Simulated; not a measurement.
# TiTe2 monolayer (1T) under uniaxial strain along a, the zigzag direction, with the width clamped, part 2 of 2

Wanted: the shifts of the zone-centre modes of TiTe2 monolayer (1T) with strain.

DFT PBE, scalar-relativistic, plane waves, PAW; PAW set soft_1.

So far. Step 4 (Tight relaxation): The largest force component left is 0.038 meV/Å, within the tolerances set.

## Step 5: Zone-centre response at rest

The force constants come from the linear response of the density to a displacement.

The modes at rest are the reference of the series.

Contents of input.yaml:

```yaml
crystal:
  lattice:
    - [3.7539879042, 0.0, 0.0]
    - [-1.8769939521, 3.2510488906, 0.0]
    - [0.0, 0.0, 30.424]
  atoms:
    - { symbol: Ti, position: [0.0, 0.0, 0.328687878] }
    - { symbol: Te, position: [0.3333333333, 0.6666666667, 0.3859427272] }
    - { symbol: Te, position: [0.6666666667, 0.3333333333, 0.2714330288] }
  periodic: [true, true, false]
kpoints:
  mp_grid: { grid: [12, 12, 1] }
hamiltonian:
  xc: pbe
  pseudopotentials: { kind: paw, paw: { folder: soft_1 } }
scf:
  occupations: { method: methfessel_paxton, width: 0.2 }
output:
  eigenvalues: true
phonons:
  method: dfpt
```

The run is started by

```sh
> dft run input.yaml --threads 8 --pin off --max-ram 16384MiB --backend cpu --events-out ev --progress --plain --runs-dir out
```

Numbers of over 12 decimals in the logs are rounded to 6 here.

The program printed:

```text
Warning: crystal.symmetry: narrowed to the stabiliser of the run's FFT grids — unitary ops 12 → 6. A phonons.method: dfpt run fills in the rows of the dynamical matrix that it does not solve by its symmetry operations, which is exact only for operations that map its FFT grids onto themselves: filled in by any other, the frequencies could depend on the order in which like atoms are typed, or, by more than the grids' own error, on where the crystal sits among the grids' points. Excluded: 6 operations. The run can therefore solve more perturbations, solve them on more k-points, or both, and cost more. [rest of the remark cut]
[...]
Crystal: 3 atoms, lattice volume = 371.307 Å³
Basis set: ecut = 420 eV, 7313 PW (Γ), exchange–correlation on 54×54×432 points (8 copies of the dense FFT grid, shifted against one another)
Bands: 27, of which v1, the nominal top of the filled ones, is band 22 counted from 1 (21 counted from 0)
Symmetry: 12 space group operations
k-points: 43 of 144 (irreducible under 2 space group operations, time reversal used)
[...]
SCF iter   1: F=—  HF=-16462.154143 eV  |F-HF|=—  |Δ(HF+E_count)|=         —  Δρ=1.33e-2  dr2=1.44e0  ethr=3.10e-3  ⟨swp⟩=13.2  Hψ=7604  notcnv=0
[...]
SCF iter  11: F=-16461.850823 eV  HF=-16461.850823 eV  |F-HF|=1.89e-10  |Δ(HF+E_count)|=   1.56e-9  S|Δr|=    0.00e0  Δρ=3.38e-8  dr2=7.50e-12  ethr=1.00e-12  ⟨swp⟩=12.8  Hψ=9515  notcnv=0
SCF 1 converged in 11 iterations: F = -16461.850823 eV  dr2 = 7.50e-12
[...]
DFPT response loops at Γ: preconditioner auto → none (partly filled bands, converged f_vac=0.750); β = 0.50; Broyden in place of MSR1
SCF converged after 11 iterations
[...]
Free energy (F): -16461.850823 eV
[...]
Internal energy: -16461.854846 eV  (E = F + TS)
E sigma→0 (E₀):  -16461.851828 eV
Entropy (-TS):   0.004024 eV (1.341 meV/atom)
Fermi energy:    -4.838960 eV
[...]
--- Band table (eV; the first three rows and the last of 43) ---
  k-point 0: bands = [... 18 lower, -6.3069, -6.2712, -4.4164, -4.4164, -4.3395, -3.6978, -3.6978, -1.4832, ... 1 higher]
  k-point 1: bands = [... 18 lower, -6.2965, -5.9301, -4.8839, -4.6422, -4.3898, -3.6837, -3.5466, -1.9351, ... 1 higher]
  k-point 2: bands = [... 18 lower, -6.2842, -6.0315, -5.7260, -5.0130, -4.4855, -3.6123, -3.3992, -2.5336, ... 1 higher]
  k-point 42: bands = [... 18 lower, -7.4913, -7.1201, -7.0842, -6.4677, -3.9617, -3.7417, -3.4611, -2.8658, ... 1 higher]
--- Phonons (Γ-DFPT): 6 representative perturbations + reference, on 43 of 144 k-points (Σ response iterations 31) ---
  ASR residual: 1.144e-4 → 0.000e0 eV/Å²; symmetrization residual: 2.406e-5 eV/Å²
  The last average, over the group as it would stand without the narrowing to the FFT grids, took up to 3.220e-6 eV/Å² of the zone centre's force constants
  ASR residual per site (eV/Å²): 1.14e-4 4.08e-5 3.46e-5
  Γ frequencies (cm⁻¹): 0.00 0.00 0.00 92.21 92.21 134.03 155.11 155.11 261.80
  non-analytic LO–TO correction: not included (Born effective charges unavailable; polar crystals: no LO–TO splitting at Γ)
```

Run time: 21 s. Hardware: 8 threads of AMD EPYC 9B45 (Zen 5), shared host; peak memory 2 GiB; 2.4 min of CPU time.

Numbers from this step:

```
sum-rule residual before enforcement                    : 1.14e-4 eV/Å²
point group                                             : -3m
highest optical mode at the zone centre (no LO-TO term) : 261.8 cm⁻¹
lowest optical zone-centre mode                         : 92.21 cm⁻¹
```

Patterns of degenerate modes are one choice out of their space. Modes at Γ, with each element's share of the kinetic energy:

| mode | frequency (cm⁻¹) | symmetry | Ti % | Te % |
| --- | --- | --- | --- | --- |
| 1 | 0.0 | acoustic | 16 | 84 |
| 2 | 0.0 | acoustic | 16 | 84 |
| 3 | 0.0 | acoustic | 16 | 84 |
| 4 | 92.2 | Eg | 0 | 100 |
| 5 | 92.2 | Eg | 0 | 100 |
| 6 | 134.0 | A1g | 0 | 100 |
| 7 | 155.1 | Eu | 84 | 16 |
| 8 | 155.1 | Eu | 84 | 16 |
| 9 | 261.8 | A2u | 84 | 16 |

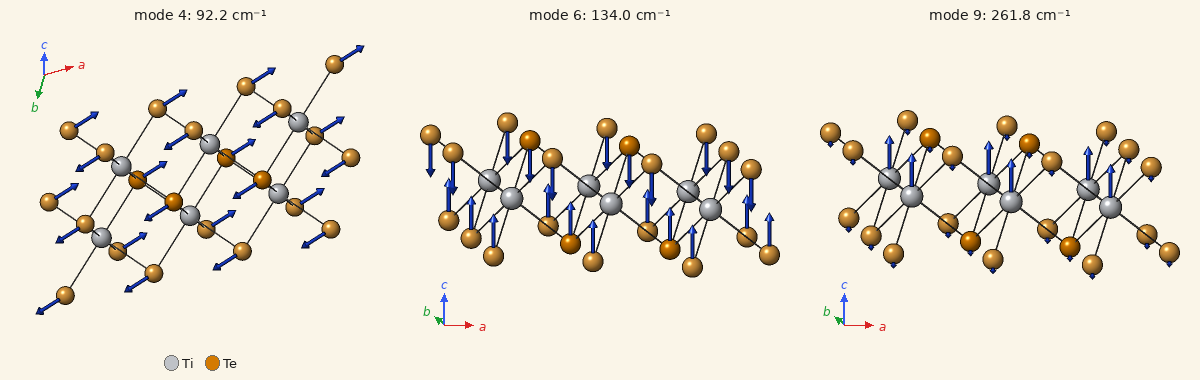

Displacement patterns of modes 4, 6 and 9 at Γ; arrows are exaggerated. 2×1×1 cells are drawn. Some periodic images of atoms are drawn too.

Before it was imposed, the acoustic sum rule was missed by 1.1e-4 eV/Å². Small misses are needed for a sound result but don't prove that mesh and cutoff are converged. The lowest optical mode is real, 92.2 cm⁻¹.

## Step 6: Relaxation of a member: uniaxial strain of +5 % along a, the zigzag direction, with the width clamped

The cell takes a uniaxial strain of +5 % along a, the zigzag direction, with the width clamped. The cell is held, and the atoms relax in it.

input.yaml, the sections that differ from step 5:

```yaml
crystal:
  lattice:
    - [3.9416872993, 0.0, 0.0]
    - [-1.9708436496, 3.2510488906, 0.0]
    - [0.0, 0.0, 30.424]
  atoms:
    - { symbol: Ti, position: [0.0, 0.0, 0.328687878] }
    - { symbol: Te, position: [0.3364915243, 0.6729830486, 0.3848587851] }
    - { symbol: Te, position: [0.6635084757, 0.3270169514, 0.2725169709] }
  periodic: [true, true, false]
output:
  forces: true
  stress: true
  eigenvalues: true
relax:
  adjacent_minimum: "off"
  f_tol: 0.001
  max_steps: 60
# kpoints, hamiltonian, scf: as in step 5
# phonons: removed
```

The program printed:

```text
[...]
--- Relaxed structure (4 steps of the walk, 3 accepted, 0 SCFs on fresh bases) ---
  F+E_penalty+E_count = -16461.81073576 eV   max|allowed force component| = 5.192e-4 eV/Å
  cell:  # Å, volume = 389.8719 Å³
    - [3.9416872993, -3.0310852501486936e-11, 0.0]
    - [-1.970843649625, 3.251049, 0.0]
    - [0.0, 0.0, 30.424]
  atoms:
    - { symbol: Ti, position: [0.0, 0.0, 0.328688] }
    - { symbol: Te, position: [0.337220, 0.674440, 0.384590] }
    - { symbol: Te, position: [0.662780, 0.325560, 0.272786] }
[key lines of the parts left out:]
SCF converged after 5 iterations
Free energy (F): -16461.810736 eV
Fermi energy:    -4.922738 eV
P = ½ c Tr σ = -1.2569 N/m
```

Run time: 5.5 s. Hardware: 8 threads; peak memory 1.2 GiB; 39 s of CPU time.

Relaxation path:

| step | energy less that of the first step (eV) | largest force component (eV/Å) |
| --- | --- | --- |
| 1 | 0.0000 | 0.0634 |
| 2 | 0.0005 | 0.0941 |
| 3 | -0.0006 | 0.0030 |
| 4 | -0.0006 | 0.0005 |

Relaxation step 2 was tried and not accepted.

The run keeps the 4 symmetry operations that it works with, so distortions that break them were not tested.

The relaxed structure:

```xyz
3
Lattice="3.9417 0.0000 0.0000 -1.9708 3.2510 0.0000 0.0000 0.0000 30.4240" Properties=species:S:1:pos:R:3
Ti    0.0000    0.0000   10.0000
Te    0.0000    2.1926   11.7008
Te    1.9708    1.0584    8.2992
```

This step gave:

```yaml
area_per_atom: 4.272 Å²
```

The largest force component left is 0.52 meV/Å.

## Step 7: Zone-centre modes of the member: uniaxial strain of +5 % along a, the zigzag direction, with the width clamped

The zone-centre modes follow for uniaxial strain of +5 % along a, the zigzag direction, with the width clamped.

input.yaml, the sections that differ from step 6:

```yaml
crystal:
  lattice:
    - [3.9416872993, 0.0, 0.0]
    - [-1.9708436496, 3.2510488906, 0.0]
    - [0.0, 0.0, 30.424]
  atoms:
    - { symbol: Ti, position: [0.0, 0.0, 0.328687878] }
    - { symbol: Te, position: [0.337220131, 0.674440262, 0.3845896487] }
    - { symbol: Te, position: [0.662779869, 0.325559738, 0.2727861073] }
  periodic: [true, true, false]
output:
  eigenvalues: true
phonons:
  method: dfpt
# kpoints, hamiltonian, scf: as in step 6
# relax: removed
```

The program printed:

```text
[...]
Crystal: 3 atoms, lattice volume = 389.872 Å³
Basis set: ecut = 420 eV, 7693 PW (Γ), exchange–correlation on 54×54×432 points (8 copies of the dense FFT grid, shifted against one another)
Bands: 27, of which v1, the nominal top of the filled ones, is band 22 counted from 1 (21 counted from 0)
Symmetry: 4 space group operations
k-points: 43 of 144 (irreducible under 2 space group operations, time reversal used)
[...]
SCF iter  12: F=-16461.810736 eV  HF=-16461.810736 eV  |F-HF|=7.28e-12  |Δ(HF+E_count)|=  2.51e-10  S|Δr|=    0.00e0  Δρ=1.41e-8  dr2=6.44e-13  ethr=1.00e-12  ⟨swp⟩=8.3  Hψ=6108  notcnv=0
SCF 1 converged in 12 iterations: F = -16461.810736 eV  dr2 = 6.44e-13
[...]
SCF converged after 12 iterations
[...]
Free energy (F): -16461.810736 eV
[...]
Internal energy: -16461.814352 eV  (E = F + TS)
E sigma→0 (E₀):  -16461.811640 eV
Entropy (-TS):   0.003616 eV (1.205 meV/atom)
Fermi energy:    -4.922729 eV
[...]
--- Band table (eV; the first three rows and the last of 43) ---
  k-point 0: bands = [... 18 lower, -6.4458, -6.1032, -4.6676, -4.5222, -4.3567, -4.2112, -3.8804, -1.7998, ... 1 higher]
  k-point 1: bands = [... 18 lower, -6.6814, -5.8301, -4.9779, -4.9481, -4.4349, -3.9764, -3.8569, -2.0895, ... 1 higher]
  k-point 2: bands = [... 18 lower, -6.6752, -6.0212, -5.6136, -5.4163, -4.5268, -3.7807, -3.7661, -2.6447, ... 1 higher]
  k-point 42: bands = [... 18 lower, -7.6033, -7.1919, -7.0617, -6.4098, -4.1093, -3.8906, -3.8212, -2.9331, ... 1 higher]
[...]
ASR residual: 2.117e-4 → 0.000e0 eV/Å²; symmetrization residual: 8.038e-5 eV/Å²
[...]
ASR residual per site (eV/Å²): 2.12e-4 1.09e-4 1.01e-4
  Γ frequencies (cm⁻¹): 0.00 0.00 0.00 91.43 92.89 130.50 131.37 139.67 245.93
[...]
```

Wall time 28 s (8 threads); peak memory 2.1 GiB.

Numbers from this step:

```
sum-rule residual before enforcement                    : 2.12e-4 eV/Å²
point group                                             : 2/m
highest optical mode at the zone centre (no LO-TO term) : 245.9 cm⁻¹
lowest optical zone-centre mode                         : 91.43 cm⁻¹
```

Patterns of degenerate modes are one choice out of their space. Modes at Γ, with each element's share of the kinetic energy:

| mode | frequency (cm⁻¹) | symmetry | Ti % | Te % |
| --- | --- | --- | --- | --- |
| 1 | 0.0 | acoustic | 16 | 84 |
| 2 | 0.0 | acoustic | 16 | 84 |
| 3 | 0.0 | acoustic | 16 | 84 |
| 4 | 91.4 | Bg | 0 | 100 |
| 5 | 92.9 | Ag | 0 | 100 |
| 6 | 130.5 | Ag | 0 | 100 |
| 7 | 131.4 | Bu | 84 | 16 |
| 8 | 139.7 | Au | 84 | 16 |
| 9 | 245.9 | Bu | 84 | 16 |

The lowest optical mode is real, 91.4 cm⁻¹, and the highest lies at 245.9 cm⁻¹.

For the highest optical mode at the zone centre (no LO-TO term), step 5 gave 262 cm⁻¹; this run, with strain 5 %, gives 246 cm⁻¹ (-6 %).

## Step 8: Relaxation of a member: uniaxial strain of -3 % along a, the zigzag direction, with the width clamped

The cell takes a uniaxial strain of -3 % along a, the zigzag direction, with the width clamped. The cell is held, and the atoms relax in it.

input.yaml, the sections that differ from step 7:

```yaml
crystal:
  lattice:
    - [3.6413682672, 0.0, 0.0]
    - [-1.8206841336, 3.2510488906, 0.0]
    - [0.0, 0.0, 30.424]
  atoms:
    - { symbol: Ti, position: [0.0, 0.0, 0.328687878] }
    - { symbol: Te, position: [0.3317039988, 0.6634079976, 0.3865000725] }
    - { symbol: Te, position: [0.6682960012, 0.3365920024, 0.2708756835] }
  periodic: [true, true, false]
output:
  forces: true
  stress: true
  eigenvalues: true
relax:
  adjacent_minimum: "off"
  f_tol: 0.001
  max_steps: 60
# kpoints, hamiltonian, scf: as in step 7
# phonons: removed
```

The program printed:

```text
[...]
Crystal: 3 atoms, lattice volume = 360.167 Å³
Basis set: ecut = 420 eV, 7033 PW (Γ), exchange–correlation on 50×50×432 points (8 copies of the dense FFT grid, shifted against one another)
Bands: 27, of which v1, the nominal top of the filled ones, is band 22 counted from 1 (21 counted from 0)
Symmetry: 4 space group operations
[...]
--- Relaxed structure (5 steps of the walk, 4 accepted, 0 SCFs on fresh bases) ---
  F+E_penalty+E_count = -16461.83514794 eV   max|allowed force component| = 3.409e-5 eV/Å
  cell:  # Å, volume = 360.1674 Å³
    - [3.6413682672, 0.0, 0.0]
    - [-1.8206841336, 3.2510488906, 0.0]
    - [0.0, 0.0, 30.424]
  atoms:
    - { symbol: Ti, position: [0.0, 0.0, 0.328687878] }
    - { symbol: Te, position: [0.330917, 0.661833, 0.386782] }
    - { symbol: Te, position: [0.669083, 0.338167, 0.270594] }
[key lines of the parts left out:]
SCF converged after 4 iterations
Free energy (F): -16461.835148 eV
Fermi energy:    -4.763405 eV
P = ½ c Tr σ = 0.8923 N/m
```

Wall time 6.8 s (8 threads); peak memory 1.1 GiB; 49 s of CPU time.

Step by step:

| step | energy less that of the first step (eV) | largest force component (eV/Å) |
| --- | --- | --- |
| 1 | 0.0000 | 0.0762 |
| 2 | 0.0008 | 0.1134 |
| 3 | -0.0008 | 0.0029 |
| 4 | -0.0008 | 0.0013 |
| 5 | -0.0008 | 0.0000 |

Relaxation step 2 was tried and not accepted.

Forces are held to the 4 operations that the run works with; a distortion that breaks them can't arise in this run.

The relaxed structure:

```cif
data_structure
_symmetry_space_group_name_H-M 'P 1'
_symmetry_Int_Tables_number 1
_cell_length_a 3.6414
_cell_length_b 3.7262
_cell_length_c 30.4240
_cell_angle_alpha 90.000
_cell_angle_beta 90.000
_cell_angle_gamma 119.250
_cell_volume 360.17
loop_
_atom_site_label
_atom_site_type_symbol
_atom_site_fract_x
_atom_site_fract_y
_atom_site_fract_z
_atom_site_occupancy
Ti1 Ti 0.00000 0.00000 0.32869 1
Te2 Te 0.33092 0.66183 0.38678 1
Te3 Te 0.66908 0.33817 0.27059 1
```

This step gave:

| Quantity | Value |
| --- | --- |
| area per atom | 3.946 Å² |

The largest force component left is 0.034 meV/Å.

## Step 9: Modes of this member: uniaxial strain of -3 % along a, the zigzag direction, with the width clamped

The zone-centre modes follow for uniaxial strain of -3 % along a, the zigzag direction, with the width clamped.

input.yaml, the sections that differ from step 8:

```yaml
crystal:
  lattice:
    - [3.6413682672, 0.0, 0.0]
    - [-1.8206841336, 3.2510488906, 0.0]
    - [0.0, 0.0, 30.424]
  atoms:
    - { symbol: Ti, position: [0.0, 0.0, 0.328687878] }
    - { symbol: Te, position: [0.3309165446, 0.6618330892, 0.3867815929] }
    - { symbol: Te, position: [0.6690834554, 0.3381669108, 0.2705941631] }
  periodic: [true, true, false]
output:
  eigenvalues: true
phonons:
  method: dfpt
# kpoints, hamiltonian, scf: as in step 8
# relax: removed
```

The program printed:

```text
[...]
Crystal: 3 atoms, lattice volume = 360.167 Å³
Basis set: ecut = 420 eV, 7033 PW (Γ), exchange–correlation on 50×50×432 points (8 copies of the dense FFT grid, shifted against one another)
Bands: 27, of which v1, the nominal top of the filled ones, is band 22 counted from 1 (21 counted from 0)
Symmetry: 4 space group operations
[...]
k-point 2: bands = [... 18 lower, -6.0600, -5.9977, -5.7892, -4.7396, -4.4767, -3.5112, -3.1237, -2.4709, ... 1 higher]
  k-point 42: bands = [... 18 lower, -7.4126, -7.0874, -7.0624, -6.4879, -3.8637, -3.7007, -3.1662, -2.8268, ... 1 higher]
[...]
ASR residual: 8.623e-5 → 0.000e0 eV/Å²; symmetrization residual: 5.185e-5 eV/Å²
[...]
ASR residual per site (eV/Å²): 4.77e-5 8.62e-5 8.26e-5
  Γ frequencies (cm⁻¹): 0.00 0.00 0.00 91.71 91.99 136.10 160.69 170.87 270.58
[...]
[key lines of the parts left out:]
SCF converged after 11 iterations
Free energy (F): -16461.835148 eV
Fermi energy:    -4.763414 eV
```

The job ended after 25 s (8 threads; peak memory 2 GiB).

This step gave:

| Quantity | Value |
| --- | --- |
| sum-rule residual before enforcement | 8.62e-5 eV/Å² |
| highest optical mode at the zone centre (no LO-TO term) | 270.6 cm⁻¹ |
| lowest optical zone-centre mode | 91.71 cm⁻¹ |

Patterns of degenerate modes are one choice out of their space. The modes at Γ (shares of kinetic energy by element, %):

| mode | frequency (cm⁻¹) | symmetry | Ti % | Te % |
| --- | --- | --- | --- | --- |
| 1 | 0.0 | acoustic | 16 | 84 |
| 2 | 0.0 | acoustic | 16 | 84 |
| 3 | 0.0 | acoustic | 16 | 84 |
| 4 | 91.7 | Ag | 0 | 100 |
| 5 | 92.0 | Bg | 0 | 100 |
| 6 | 136.1 | Ag | 0 | 100 |
| 7 | 160.7 | Au | 84 | 16 |
| 8 | 170.9 | Bu | 84 | 16 |
| 9 | 270.6 | Bu | 84 | 16 |

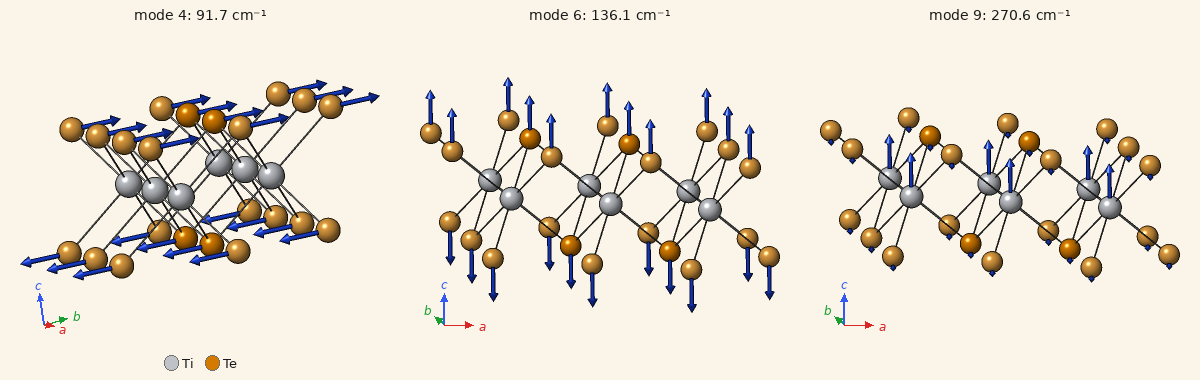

Displacement patterns of modes 4, 6 and 9 at Γ; arrows are exaggerated. 2×1×1 cells are drawn. Some periodic images of atoms are drawn too.

The lowest optical mode is real, 91.7 cm⁻¹, and the highest lies at 270.6 cm⁻¹.

Between step 5 and this run (strain -3 %) the value for the highest optical mode at the zone centre (no LO-TO term) moves from 262 cm⁻¹ to 271 cm⁻¹ (+3 %).

## Step 10: All members side by side

The members are set side by side, also those not shown above.

Energies are extrapolated to zero smearing, and E0 is that at rest; the cell is clamped and the atoms are relaxed; all runs use 12×12×1 k points and Methfessel-Paxton smearing of 0.2 eV. State of the crystal along the series:

| strain (%) | E - E0 (meV/atom) |
| --- | --- |
| -3 | 5.113 |
| -2 | 2.274 |
| -1 | 0.5764 |
| 0 | 0 |
| 1 | 0.5641 |
| 2 | 2.25 |
| 3 | 4.995 |
| 4 | 8.725 |
| 5 | 13.4 |

Optical modes are counted from below at rest and tracked from member to member by their patterns, and modes that stay within 0.3 cm⁻¹ of each other stand once; labels, where given, are those at rest, then, where named, those of the strained cell; the cell is clamped and the atoms are relaxed; all runs use 12×12×1 k points and Methfessel-Paxton smearing of 0.2 eV. Optical modes along the series:

| strain (%) | optical mode 1 Eg to Bg single part (cm⁻¹) | optical mode 2 Eg to Ag single part (cm⁻¹) | optical mode 3 A1g to Ag (cm⁻¹) | optical mode 4 Eu to Bu single part (cm⁻¹) | optical mode 5 Eu to Au single part (cm⁻¹) | optical mode 6 A2u to Bu (cm⁻¹) |
| --- | --- | --- | --- | --- | --- | --- |
| -3 | 91.99 | 91.71 | 136.1 | 170.9 | 160.7 | 270.6 |
| -2 | 92.07 | 91.9 | 135.3 | 166 | 160.6 | 267.7 |
| -1 | 92.15 | 92.06 | 134.6 | 160.6 | 158.3 | 264.8 |
| 0 | 92.21 | 92.21 | 134 | 155.1 | 155.1 | 261.8 |
| 1 | 92.24 | 92.36 | 133.4 | 149.8 | 151.4 | 258.7 |
| 2 | 92.19 | 92.5 | 132.7 | 144.7 | 147.6 | 255.5 |
| 3 | 92.04 | 92.64 | 131.9 | 139.9 | 144.1 | 252.3 |
| 4 | 91.78 | 92.78 | 131.2 | 135.4 | 141.4 | 249.1 |
| 5 | 91.43 | 92.89 | 130.5 | 131.4 | 139.7 | 245.9 |

Value and slope at zero strain of a cubic (a lower polynomial where under five rows exist) through the rows within 2 % of rest. Slopes at rest:

| mode | frequency (cm⁻¹) | shift per percent of strain (cm⁻¹) |
| --- | --- | --- |
| optical mode 1 Eg to Bg single part | 92.2 | 0.05 |
| optical mode 2 Eg to Ag single part | 92.2 | 0.15 |
| optical mode 3 A1g to Ag | 134 | -0.6 |
| optical mode 4 Eu to Bu single part | 155.1 | -5.42 |
| optical mode 5 Eu to Au single part | 155.1 | -3.49 |
| optical mode 6 A2u to Bu | 261.8 | -3.04 |

## Step 11: Outcome

* members: 9
* highest optical mode at the zone centre (no LO-TO term), at rest: 261.8 cm⁻¹
* optical mode 3 A1g to Ag, shift per percent: -0.60 cm⁻¹
* optical mode 4 Eu to Bu single part, shift per percent: -5.42 cm⁻¹
* optical mode 5 Eu to Au single part, shift per percent: -3.49 cm⁻¹
* optical mode 6 A2u to Bu, shift per percent: -3.04 cm⁻¹

**Reading.** The strain lowers the symmetry: the level at 155.1 cm⁻¹ splits, into 131.4 and 139.7 cm⁻¹ at +5 %. The fastest shift in the table of slopes is -5.4 cm⁻¹ for each percent (optical mode 4 Eu to Bu single part). The width is clamped, so the contraction across the strain that a free sheet shows is left out. These are harmonic frequencies at zero temperature: anharmonic shifts, linewidths and thermal expansion are left out. Spin-orbit coupling is left out, which can matter for the heavy elements here. With no gap, or one that is small against the smearing, the frequencies hang on the k mesh and the smearing, most of all near Kohn anomalies. A semilocal functional can close a gap that the real compound would have, so the metallic treatment may be an artefact of the level. The starting cell was built on a prototype and not taken from a measurement. Only the zone centre was solved, so an instability at another wavevector cannot show here.

[Logs are printed without paths, hosts, clocks, repeated set-up lines and the standing remarks that a program may print on its own settings, such as how far it seeks lower states.]

[Hosts, paths, dates, database ids (printed as entryN), source tags and the programs' standing remarks are cut or masked in the printed files.]
